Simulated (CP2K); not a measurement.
# Acetate: bond lengths and angles

Acetate (C₂H₃O₂, charge −1), its geometry optimised with PBE in CP2K. Hydrogen atoms carry no label.

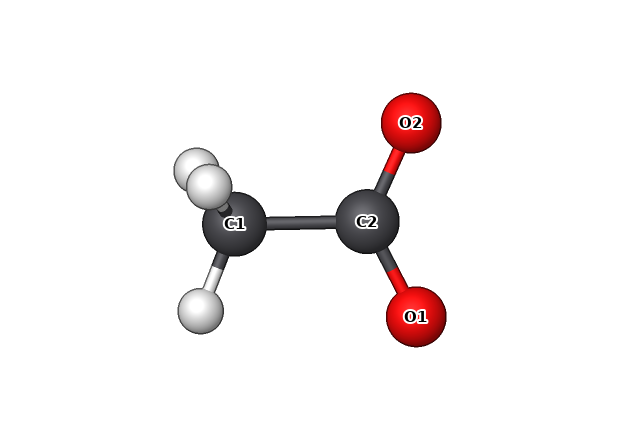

All atoms other than hydrogen lie in one plane, to within 0.01 Å. Among the bonds without hydrogen the shortest is a C–O bond with 1.273 Å, the longest a C–C bond with 1.566 Å.

| bond | length (Å) |
| --- | --- |
| C1–C2 | 1.566 |
| C2–O1 | 1.273 |
| C2–O2 | 1.273 |

| angle | degrees |
| --- | --- |
| C1–C2–O1 | 116.5 |
| C1–C2–O2 | 114.6 |
| O1–C2–O2 | 128.9 |

Run time: 88 s on 2 threads of Arm Neoverse V1, shared host (CP2K, relaxation, PBE, C2H3O2, 7 atoms, charge -1, basis TZV2P-MOLOPT).
